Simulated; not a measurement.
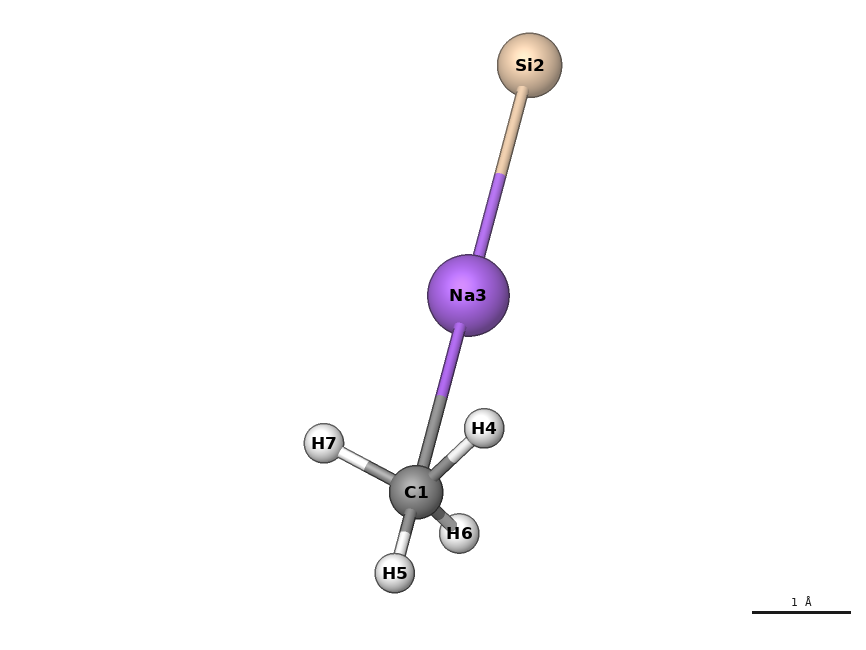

The view is orthographic, and the bar gives the scale. The species has charge +1 and is a spin singlet. Computed geometry: PBE0-D4/def2-TZVP optimisation. No frequency run is at hand to confirm it as a minimum.

Reconstruct the coordinates (Å) as seen: x to the right, y up, z towards the viewer, origin at the mean of the atomic positions.

```xyz
7
CH4NaSi
C   -0.24  -0.90   0.73
Si   0.93   3.49  -2.81
Na   0.30   1.12  -0.90
H    0.46  -0.25   1.25
H   -0.46  -1.73   1.39
H    0.20  -1.33  -0.18
H   -1.19  -0.40   0.52
```

The PBE0-D4/def2-TZVP run behind this (7 atoms in its input) took 15 s of wall time on 2 threads of Arm Neoverse V2. The host was shared, so the time is rough. The program was a development build.
